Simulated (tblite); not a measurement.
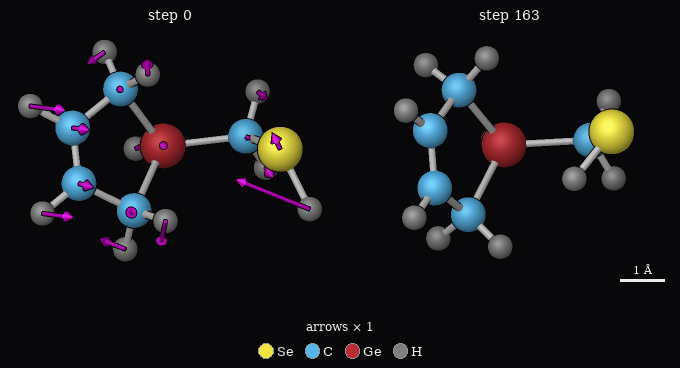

The structure of C$_{5}$H$_{10}$GeSe before (left) and after (right) a relaxation, at one scale. The purple arrows give the displacements, at their true length.

Style: ball-and-stick. Shown at a tilt.

Computed with GFN2-xTB geometry optimisation, gas phase (tblite 0.8.0). 

Describe what moved and what it gained.

Over 163 geometry steps the energy falls by 72.2 kJ/mol. An H atom moves most after the best rigid fit: 1.94 Å. Largest moves by element: H 1.94 Å, C 0.55 Å, Se 0.47 Å, Ge 0.20 Å. Among the contacts that change: C–Ge 1.897 → 2.000 Å, H–Se 1.522 → 1.445 Å, C–H 1.142 → 1.081 Å, C–C 1.274 → 1.323 Å. Bond angles that change, for instance: C–Se–H 109.5° → 95.9°, C–Ge–H 115.6° → 107.4°, C–Ge–H 110.1° → 116.5°. Among other motions, torsion angles change about C–Se by about 55°, C–Ge by about 40°, C–Ge by about 35°. The run took 1.2 s on 1 thread of Arm Neoverse V2 (shared host).
